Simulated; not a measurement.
# Calculations on SiH6SeO

### Relaxation

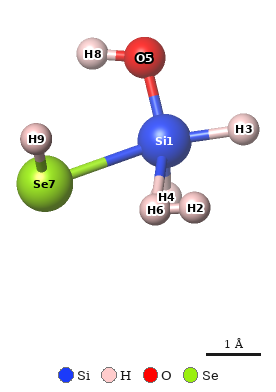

SiH6SeO (started from a transition state, displaced along its imaginary mode), before the relaxation. A ball-and-stick model, seen at a tilt.

Level of theory: RKS PBE0-D4/def2-TZVP.

Input
```yaml
crystal:
  periodic: [false, false, false]
  atoms:
    - {symbol: Si, position_ang: [-0.501610, -0.311817, 0.316330]}
    - {symbol: H, position_ang: [0.631674, -1.606193, -0.515604]}
    - {symbol: H, position_ang: [-1.387902, -1.463497, -0.091621]}
    - {symbol: H, position_ang: [-0.083807, -0.767484, 1.679278]}
    - {symbol: O, position_ang: [-1.560636, 0.851940, -0.058309]}
    - {symbol: H, position_ang: [1.034980, -1.000676, -0.386160]}
    - {symbol: Se, position_ang: [1.550300, 1.071551, 0.207861]}
    - {symbol: H, position_ang: [-1.116302, 1.722034, 0.064798]}
    - {symbol: H, position_ang: [1.433302, 1.504243, -1.216572]}
basis:
  gaussian: {orbitals: def2-TZVP}
hamiltonian: {xc: pbe0, dispersion: d4}
relax: {f_tol: 0.005, max_steps: 200}
```

Command:
```bash
dft run in.yaml --threads 4 --pin off --events-out ev --progress --plain --max-ram 9574MiB
```

**Predict the outcome.**

The atom that moves furthest after the best rigid fit is H2 (1.53 Å). By element the largest moves are H 1.53 Å, O 0.63 Å, Si 0.53 Å, Se 0.35 Å. Near-neighbour distances that change, for instance: Si1–H2 1.911 → 3.714 Å, Si1–H6 1.825 → 3.368 Å, H6–Se7 2.216 → 3.386 Å, Si1–Se7 2.477 → 2.277 Å. Among the angles between lasting bonds that change: H3–Si1–Se7 154.2° → 111.5°, O5–Si1–Se7 97.5° → 113.3°, H4–Si1–O5 127.8° → 112.8°. The energy falls by 168.5 kJ/mol in 27 accepted moves (28 points after the start). Largest force component: 1.7 eV/Å at the start, 0.0042 eV/Å at the end. The line search rejected the trial step at point 22 of the run, counted from 0.

Step by step:

| step | E − E(0), kJ/mol | largest force component, eV/Å | note |
| --- | --- | --- | --- |
| 0 | 0.00 | 1.6839 |  |
| 1 | -39.77 | 0.8249 |  |
| 2 | -73.05 | 1.0184 |  |
| 3 | -107.62 | 1.1464 |  |
| 4 | -136.05 | 0.9465 |  |
| 5 | -155.97 | 0.6174 |  |
| 6 | -162.31 | 0.3991 |  |
| 7 | -164.79 | 0.2304 |  |
| 8 | -167.52 | 0.1407 |  |
| 9 | -168.28 | 0.0433 |  |
| 10 | -168.36 | 0.1315 |  |
| 11 | -168.39 | 0.0186 |  |
| 12 | -168.41 | 0.0164 |  |
| 13 | -168.42 | 0.0268 |  |
| 14 | -168.42 | 0.0583 |  |
| 15 | -168.44 | 0.0378 |  |
| 16 | -168.45 | 0.0106 |  |
| 17 | -168.45 | 0.0124 |  |
| 18 | -168.46 | 0.0151 |  |
| 19 | -168.46 | 0.0146 |  |
| 20 | -168.47 | 0.0123 |  |
| 21 | -168.47 | 0.0165 |  |
| 22 | -168.46 | 0.0581 | rejected |
| 23 | -168.48 | 0.0183 |  |
| 24 | -168.49 | 0.0389 |  |
| 25 | -168.49 | 0.0294 |  |
| 26 | -168.50 | 0.0199 |  |
| 27 | -168.50 | 0.0077 |  |
| 28 | -168.50 | 0.0042 |  |

The structure at the end:

```xyz
9

Si   -0.6112    0.2046    0.2441
H     1.3961   -2.8911   -0.1856
H    -0.9687   -0.7264   -0.8456
H    -0.4210   -0.5054    1.5340
O    -1.8404    1.2918    0.2924
H     1.6730   -2.2079   -0.3089
Se    1.4239    1.1634   -0.1100
H    -1.7196    2.0661    0.8451
H     1.0681    1.6051   -1.4654
```

After the run, drawn alike:

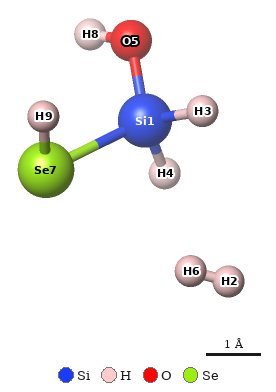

### Relaxation

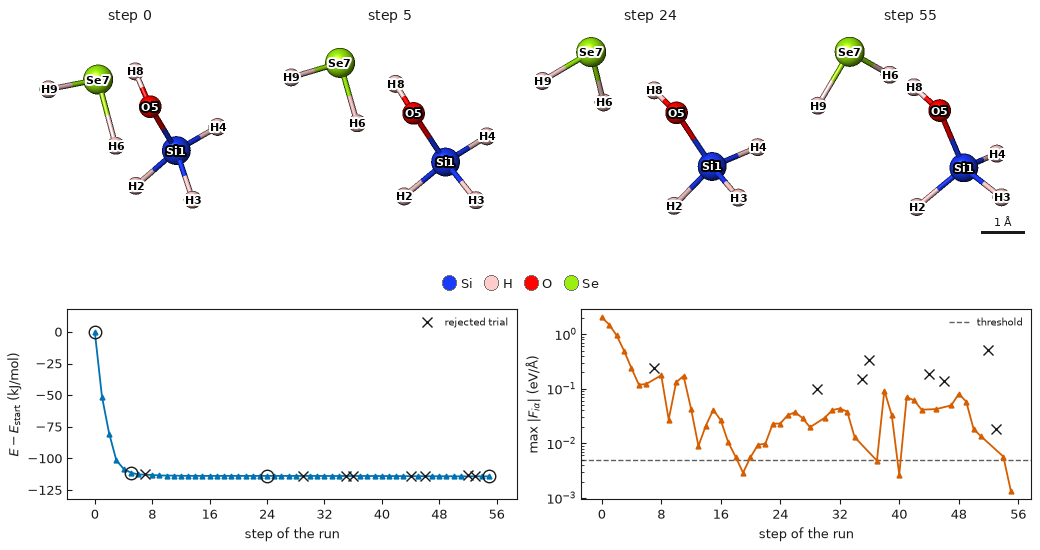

Frames of a relaxation of SiH$_{6}$SeO (started from a transition state, displaced along its imaginary mode), marked on the history of the run. The picture is a ball-and-stick view, seen from a free direction.

All numbers below come from RKS PBE0-D4/def2-TZVP.

Input file:
```yaml
crystal:
  periodic: [false, false, false]
  atoms:
    - {symbol: Si, position_ang: [-0.670062, -0.682192, 0.365129]}
    - {symbol: H, position_ang: [0.487351, -1.325852, -0.464749]}
    - {symbol: H, position_ang: [-1.690117, -1.641750, -0.092278]}
    - {symbol: H, position_ang: [-0.140680, -0.771800, 1.743232]}
    - {symbol: O, position_ang: [-1.380279, 0.759295, -0.111814]}
    - {symbol: H, position_ang: [1.102604, -0.406755, -0.334344]}
    - {symbol: Se, position_ang: [1.744841, 1.045161, 0.106002]}
    - {symbol: H, position_ang: [-0.901181, 1.558285, 0.042643]}
    - {symbol: H, position_ang: [1.447522, 1.465708, -1.253821]}
basis:
  gaussian: {orbitals: def2-TZVP}
hamiltonian: {xc: pbe0, dispersion: d4}
relax: {f_tol: 0.005, max_steps: 200}
```

Command:
```bash
dft run in.yaml --threads 4 --pin off --events-out ev --progress --plain --max-ram 9574MiB
```

Describe the path.

Answer. After 47 accepted moves (55 points after the start) the energy has fallen by 114.1 kJ/mol. The largest force component goes from 2 to 0.0014 eV/Å. The line search rejected the trial steps at points 7, 29, 35, 36, 44, 46, 52, 53 of the run, counted from 0. The forces were under the threshold at step 19 (counted from 0), but the run went on from there. H6 moves most after the best rigid fit: 1.98 Å. By element the largest moves are H 1.98 Å, Se 0.98 Å, Si 0.55 Å, O 0.26 Å. Near-neighbour distances that change, for instance: Si1–H6 1.925 → 3.862 Å, Si1–Se7 2.980 → 4.169 Å, H6–Se7 1.648 → 1.468 Å, Si1–H2 1.563 → 1.491 Å. Among the angles between lasting bonds that change: H2–Si1–H3 94.6° → 109.5°, H3–Si1–H4 119.8° → 109.5°, H2–Si1–O5 121.1° → 112.0°. From step 0 to 5: H6 moves most (0.88 Å), energy −111.1 kJ/mol. From step 5 to 24: H6 moves most (0.76 Å), energy −2.66 kJ/mol. From step 24 to 55: H9 moves most (0.81 Å), energy −0.35 kJ/mol.

```csv
step,"E − E(0), kJ/mol","largest force component, eV/Å",note
0,0.00,2.0277,
1,-51.21,1.5018,
2,-80.30,0.9480,
3,-101.42,0.4962,
4,-108.13,0.2370,
5,-111.13,0.1178,
6,-112.61,0.1227,
7,-112.31,0.2403,rejected
8,-113.07,0.1761,
9,-113.42,0.0273,
10,-113.54,0.1310,
12,-113.73,0.0434,
15,-113.78,0.0411,
17,-113.79,0.0105,
19,-113.79,0.0029,
22,-113.79,0.0099,
24,-113.80,0.0231,
27,-113.81,0.0290,
29,-113.79,0.1004,rejected
31,-113.83,0.0407,
34,-113.86,0.0130,
36,-113.66,0.3432,rejected
38,-113.87,0.0928,
41,-113.93,0.0701,
43,-113.98,0.0414,
46,-113.98,0.1388,rejected
48,-114.06,0.0806,
50,-114.11,0.0182,
53,-114.13,0.0184,rejected
55,-114.15,0.0014,
```

### Reaction

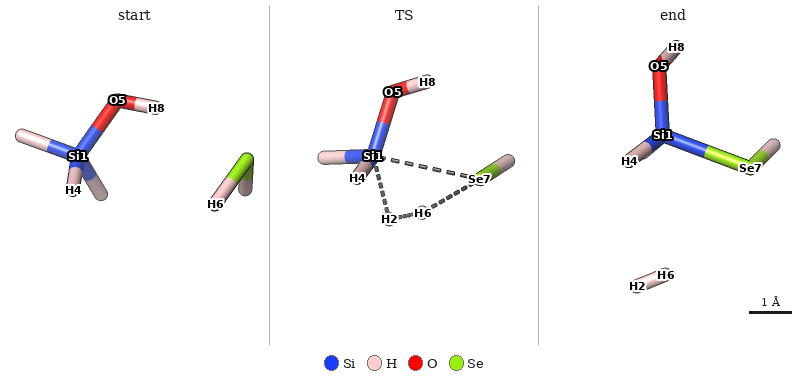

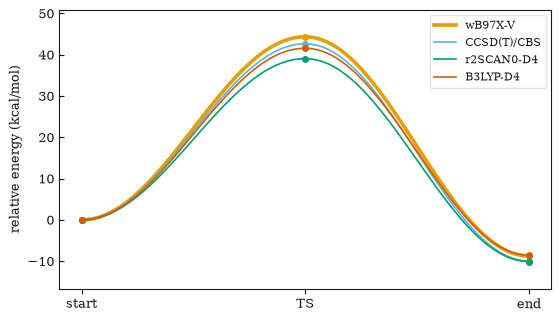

A reaction step of SiH₆SeO, with its energy diagram. Style: stick. Shown face on. Dashed sticks mark bonds that form or break.

Stationary points at PBE0-D4/def2-TZVP, single-point energies with wB97X-V, CCSD(T)/CBS, r2SCAN0-D4, B3LYP-D4 (def2-TZVPP where no basis is named). The energies are electronic, without zero-point or thermal terms, and both ends are the minima reached downhill from the saddle, with any fragments still in contact. CCSD(T)/CBS stands for a frozen-core estimate: MP2 correlation extrapolated from def2-TZVPP and def2-QZVPP, CCSD(T) minus MP2 from the smaller set.

Q: What happens, and what does it cost?

A: Counted by bonded pieces, the start holds H₂Se + SiH₄O and the end holds H₂ + SiH₄SeO. From the start over the saddle to the end, bonds form: Se–Si (4.17 → 2.73 → 2.28 Å), H–H (3.89 → 0.93 → 0.75 Å). Bonds break: H–Si (1.49 → 1.72 → 3.71 Å), H–Se (1.47 → 1.93 → 3.39 Å). The saddle has one imaginary mode, 906i cm⁻¹. With wB97X-V the barrier is 44.4 kcal/mol from the start and 53.1 kcal/mol from the end, and the end lies 8.7 kcal/mol below the start.

```
      level  barrier from the start (kcal/mol)  barrier from the end (kcal/mol)  the end less the start (kcal/mol)
    wB97X-V                               44.4                             53.1                               −8.7
CCSD(T)/CBS                               42.7                             52.6                              −10.0
 r2SCAN0-D4                               39.1                             49.1                              −10.1
   B3LYP-D4                               41.6                             50.1                               −8.5
```

Against CCSD(T)/CBS, B3LYP-D4 comes closest on the barrier from the start (−1.1 kcal/mol) and r2SCAN0-D4 misses most (−3.6 kcal/mol).

Limits of the set-up: the start holds two separate molecules, 2.6 Å apart at their closest, whose relative position is a soft coordinate.

### Path

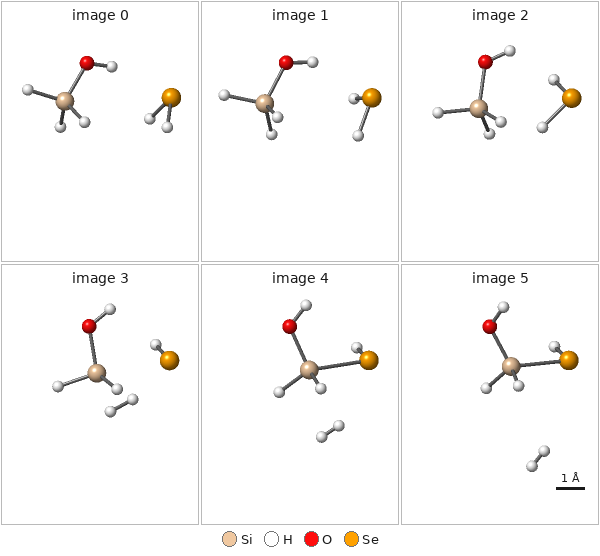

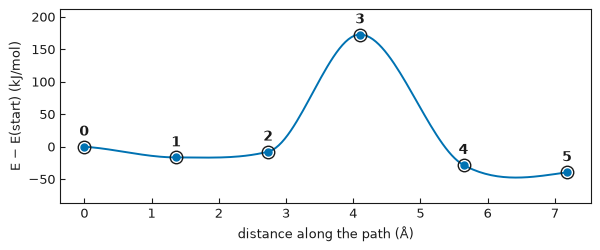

A search for the minimum-energy path of SiH$_{6}$SeO, made up at the start of SiH4O and H2Se by the nudged elastic band. Images are numbered from 0 (start) to 5 (end). Style: ball-and-stick. Shown at a tilt.

All numbers below come from RKS PBE0-D4/6-31G. Set-up: 4 movable images; climbing image.

Q: What happens along the path, and what is the barrier?

A: Breaking: H–Se (1.47 → 3.39 Å), H–Si (1.49 → 3.71 Å). Forming: H–H (3.89 → 0.75 Å), Se–Si (4.17 → 2.28 Å). Relative to the start the highest point is image 3 at +172.8 kJ/mol and the end lies at −39.4 kJ/mol, but the profile dips to −16.5 kJ/mol at image 1 on the way, so an end point isn't at the bottom of its valley along this path. The band converged in 28 iterations. The largest component of the band force went from 4.9 to 0.033 eV/Å. The climbing image converged on the top of the path. The largest force component is 2.55 eV/Å at the start and 2.38 eV/Å at the end; unless such forces sit on atoms held in place, that end is no minimum, and the barrier measured from it can be far off.

Limits of the set-up: the start holds two separate molecules, 2.6 Å apart at their closest, whose relative position is a soft coordinate; the basis has no polarisation functions, which atoms past neon need.

Cost: 2.4 min on 4 threads of Arm Neoverse V1, on a shared host.
